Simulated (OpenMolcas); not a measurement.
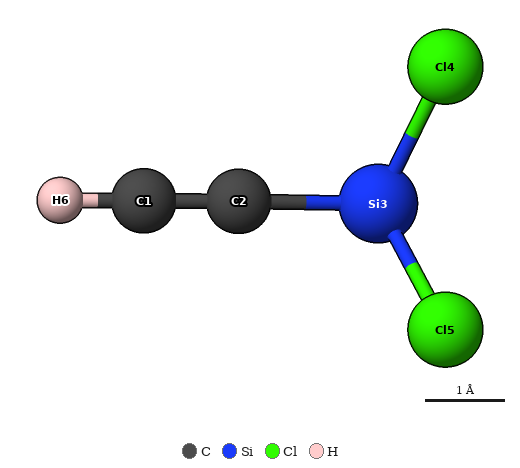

*The input geometry (ball-and-stick view, seen on its broad side; atoms are numbered from 1 in the order of the input).*

# Single-point calculation of C2HCl2Si (part 1 of 2)

The run: single-point calculation of C2HCl2Si, multiplicity 2, SMILES C#C[Si](Cl)Cl. Method and program: CASPT2/ANO-R1, sfX2C (OpenMolcas 26.06).

Some settings of this run were made unusual or wrong on purpose. The geometry comes from this level: PBE0-D4/def2-TZVP.

### The input
```
&GATEWAY
 Coord
 6
 angstrom
 C        1.324500       0.483500       1.111500
 C        0.521500       0.095400       0.297200
 Si      -0.504400      -0.583800      -1.021800
 Cl      -1.914000      -1.830600      -0.226100
 Cl      -1.406000       0.937000      -2.046300
 H        2.020400       0.834500       1.839400
 Basis=ANO-R1
 Group=NoSym
 RICD

&SEWARD

&RASSCF
 FileOrb=$CurrDir/step2.RasOrb
 Spin=2
 Nactel=3 0 0
 Inactive=29
 Ras2=3
 OrbListing=Nothing
 CAS=6,6

&CASPT2
```

Launched with:
```bash
export MOLCAS_MEM=1860
pymolcas step10.inp > step10.log
```

### Log
```
--- Start Module: gateway ---

                                              &GATEWAY

                       available to each process: 1.9 GB of memory, 1 thread

++    Symmetry information:
      ---------------------

                    Character Table for C1

                             E
                    a        1  x, y, xy, Rz, z, xz, Ry, yz, Rx, I
--

++    Basis set information:
      ----------------------

      Basis set label: C.ANO-R...3S2P1D.

      Electronic valence basis set:
      ------------------
      Associated Effective Charge   6.000000 au
      Associated Actual Charge      6.000000 au
      Nuclear Model: Finite nucleus - Gaussian distribution
        Gaussian exponent, Xi/bohr**(-2):  6.80775E+08

      Shell  nPrim  nBasis  Cartesian Spherical Contaminant
         s      12       3        X
         p       7       2        X
         d       3       1                 X

      Basis set label: SI.ANO-R...4S3P1D.

      Electronic valence basis set:
      ------------------
      Associated Effective Charge  14.000000 au
      Associated Actual Charge     14.000000 au
      Nuclear Model: Finite nucleus - Gaussian distribution
        Gaussian exponent, Xi/bohr**(-2):  4.34677E+08

      Shell  nPrim  nBasis  Cartesian Spherical Contaminant
         s      16       4        X
         p      11       3        X
         d       7       1                 X

      Basis set label: CL.ANO-R...4S3P1D.

      Electronic valence basis set:
      ------------------
      Associated Effective Charge  17.000000 au
      Associated Actual Charge     17.000000 au
      Nuclear Model: Finite nucleus - Gaussian distribution
        Gaussian exponent, Xi/bohr**(-2):  3.84638E+08

      Shell  nPrim  nBasis  Cartesian Spherical Contaminant
         s      17       4        X
         p      11       3        X
         d       7       1                 X

      Basis set label: H.ANO-R...2S1P.

      Electronic valence basis set:
      ------------------
      Associated Effective Charge   1.000000 au
      Associated Actual Charge      1.000000 au
      Nuclear Model: Finite nucleus - Gaussian distribution
        Gaussian exponent, Xi/bohr**(-2):  2.12482E+09

      Shell  nPrim  nBasis  Cartesian Spherical Contaminant
         s       7       2        X
         p       4       1        X
--

++    Molecular structure info:
      -------------------------

                    ************************************************
                    **** Cartesian Coordinates / bohr, angstrom ****
                    ************************************************

     Center  Label                x              y              z                     x              y              z
        1      C1               2.502942       0.913683       2.100431              1.324500       0.483500       1.111500
        2      C2               0.985492       0.180280       0.561627              0.521500       0.095400       0.297200
        3      SI3             -0.953178      -1.103222      -1.930922             -0.504400      -0.583800      -1.021800
        4      CL4             -3.616936      -3.459333      -0.427267             -1.914000      -1.830600      -0.226100
        5      CL5             -2.656955       1.770673      -3.866947             -1.406000       0.937000      -2.046300
        6      H6               3.818003       1.576976       3.475962              2.020400       0.834500       1.839400

                    ***************************************
                    *    InterNuclear Distances / bohr    *
                    ***************************************

               1 C1            2 C2            3 SI3           4 CL4           5 CL5           6 H6
    1 C1       0.000000
    2 C2       2.282203        0.000000
    3 SI3      5.680183        3.408609        0.000000
    4 CL4      7.935076        5.950381        3.861067        0.000000
    5 CL5      7.935273        5.950549        3.861389        6.332924        0.000000
    6 H6       2.015299        4.297351        7.692986        9.791727        9.791880        0.000000

                    *******************************************
                    *    InterNuclear Distances / angstrom    *
                    *******************************************

               1 C1            2 C2            3 SI3           4 CL4           5 CL5           6 H6
    1 C1       0.000000
    2 C2       1.207690        0.000000
    3 SI3      3.005823        1.803758        0.000000
    4 CL4      4.199061        3.148806        2.043189        0.000000
    5 CL5      4.199166        3.148895        2.043359        3.351239        0.000000
    6 H6       1.066450        2.274060        4.070953        5.181559        5.181639        0.000000

                    **************************************
                    *    Valence Bond Angles / degree    *
                    **************************************
                          Atom centers                 Phi
                      2 C2       1 C1       6 H6       179.04
--

            Nuclear Potential Energy            293.77426198 au

--- Stop Module: gateway /rc=_RC_ALL_IS_WELL_ ---
--- Module gateway spent 1 second ---

--- Start Module: seward ---

                                              &SEWARD

                       available to each process: 1.9 GB of memory, 1 thread

               SEWARD will generate:
                  Multipole Moment integrals up to order  2
                  Kinetic Energy integrals
                  Nuclear Attraction integrals (finite nuclei - Gaussian type)
                  One-Electron Hamiltonian integrals
                  Velocity integrals
                  Relativistic X2C integrals
                  Orbital angular momentum around ( -1.6299  -0.6118  -1.3727 )
                  Velocity quadrupole around ( -1.6299  -0.6118  -1.3727 )
                  Atomic mean-field integrals
                  RI decomposed two-electron repulsion integrals stored Cholesky style
                   - acCD auxiliary basis
                   - CD Threshold:   1.00E-04

                   Integrals are discarded if absolute value <: 1.00E-14
                   Integral cutoff threshold is set to       <: 1.00E-16

            Nuclear Potential Energy            293.77426198 au

      Basis set specifications :
      Symmetry species         a
      Basis functions           87

--- Stop Module: seward /rc=_RC_ALL_IS_WELL_ ---
--- Module seward spent 4 seconds ---

--- Start Module: rasscf ---

                                              &RASSCF

                       available to each process: 1.9 GB of memory, 1 thread

      Header of the ONEINT file:
      --------------------------

      OrdInt status: non-squared

      Cartesian coordinates in angstrom:
      -----------------------------------------------------
      No.  Label        X            Y            Z
      -----------------------------------------------------
       1   C1         1.32450000   0.48350000   1.11150000
       2   C2         0.52150000   0.09540000   0.29720000
       3   SI3       -0.50440000  -0.58380000  -1.02180000
       4   CL4       -1.91400000  -1.83060000  -0.22610000
       5   CL5       -1.40600000   0.93700000  -2.04630000
       6   H6         2.02040000   0.83450000   1.83940000
      -----------------------------------------------------
      Nuclear repulsion energy =  293.77426198

++    Wave function specifications:
      -----------------------------

      Number of closed shell electrons          58
      Number of electrons in active shells       3
      Max number of holes in RAS1 space          0
      Max nr of electrons in RAS3 space          0
      Number of inactive orbitals               29
      Number of active orbitals                  3
      Number of secondary orbitals              55
      Spin quantum number                      0.5
      State symmetry                             1
--

++    Orbital specifications:
      -----------------------

      Symmetry species                           1
                                                 a
      Frozen orbitals                            0
      Inactive orbitals                         29
      Active orbitals                            3
      RAS1 orbitals                              0
      RAS2 orbitals                              3
      RAS3 orbitals                              0
      Secondary orbitals                        55
      Deleted orbitals                           0
      Number of basis functions                 87
--

++    CI expansion specifications:
      ----------------------------

      Number of CSFs                             8
      Number of determinants                     9
      Number of root(s) required                 1
      Root chosen for geometry opt.              1
      CI root used                               1

      highest root included in the CI            1
      max. size of the explicit Hamiltonian      8
--

++    Optimization specifications:
      ----------------------------

      RASSCF algorithm: LK RI/DF
      Maximum number of macro iterations       200
      Maximum number of SX iterations          100
      Threshold for RASSCF energy            1.000E-08
      Threshold for max MO rotation          1.000E-01
      Threshold for max BLB element          1.000E-04
      Level shift parameter                  5.000E-01
      Make Quasi-Newton update
--

      The MO-coefficients are taken from the file:
      step2.RasOrb
      Title: RASSCF average (pseudo-natural) orbitals

      Total molecular charge    0.00

      ************************************************************************************************************************
      *                                            Wave function control section                                             *
      ************************************************************************************************************************

                                         RASSCF iterations: Energy and convergence statistics
                                         ----------------------------------------------------

          iter iter root      energy       change     param      element    value   shift minimum  type update hh:mm:ss
 Nr of preliminary CI iterations:   1
      Total energies have been shifted. Add                -1000.00 au
        1   1    3    1  -287.79456887    0.00E+00  -7.31E-06   29  33 1  5.50E-06   0.24   0.00    SX    NO    0:00:00
        2   1    3    1  -287.79456887   -2.05E-10  -3.15E-06   28  34 1 -4.00E-06   0.24   0.00    SX    NO    0:00:00
        3   1    3    1  -287.79456887   -7.71E-11  -2.12E-06   29  33 1  3.27E-06   0.24   0.00    SX    NO    0:00:00
        4   1    2    1  -287.79456887   -4.55E-11  -1.56E-06   29  33 1  2.40E-06   0.24   0.00    SX    NO    0:00:00
      Convergence after  4 iterations
        5   1    2    1  -287.79456887   -2.52E-11  -1.56E-06   29  33 1  1.99E-06   0.24   0.00    SX    NO    0:00:00

      ************************************************************************************************************************
                                                      Wave function printout:
                       occupation of active orbitals, and spin coupling of open shells (u,d: Spin up or down)
      ************************************************************************************************************************

      Note: transformation to natural orbitals
      has been made, which may change the order of the CSFs.
```

Cost: the OpenMolcas run behind this (6 atoms in its input) took 11 s on one thread of Intel Xeon Platinum 8259CL (Skylake/Cascade Lake). The host was shared with other jobs, which can slow a run.
